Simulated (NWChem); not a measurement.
# How basis sets differ on CH4GeS (SMILES S=[CH][GeH3])

CH4GeS: 7 atoms, total charge 0, spin state singlet. SMILES: `S=[CH][GeH3]`. Geometry: relaxed at PBE0-D4/def2-TZVP.

Each level gives the HOMO–LUMO gap (eV). The values are calculated.

```
      level          kind  program  value (eV)  CPU time
  HF/STO-3G  Hartree–Fock   NWChem       11.75     4.4 s
   HF/3-21G  Hartree–Fock   NWChem       10.29     5.5 s
 HF/pcseg-1  Hartree–Fock   NWChem       10.19      27 s
HF/def2-SVP  Hartree–Fock   NWChem       10.36      18 s
```

All-electron rows without a relativistic Hamiltonian named are non-relativistic. The values span 10.19 to 11.75 eV. A Hartree–Fock LUMO above zero doesn't converge with the basis: it sinks as sets grow more diffuse. Orbital gaps aren't excitation energies. CPU times are rough (shared hosts): they show what a rung costs within a factor of a few.

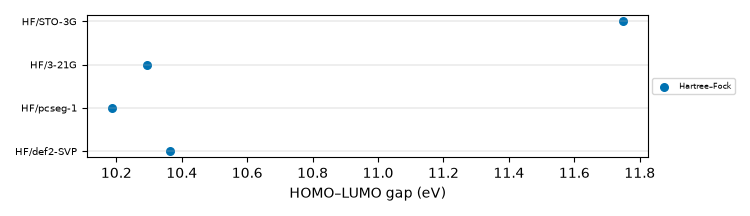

The values of the table, level by level.

Cost: 4 timed runs behind this (inputs of 7 atoms) took 4.5 to 27 s of wall time each, on one thread of Intel Xeon 6975P-C (Granite Rapids). Launch command of the longest: `nwchem a.nw > a.out`. The machines were shared, so the times are rough.
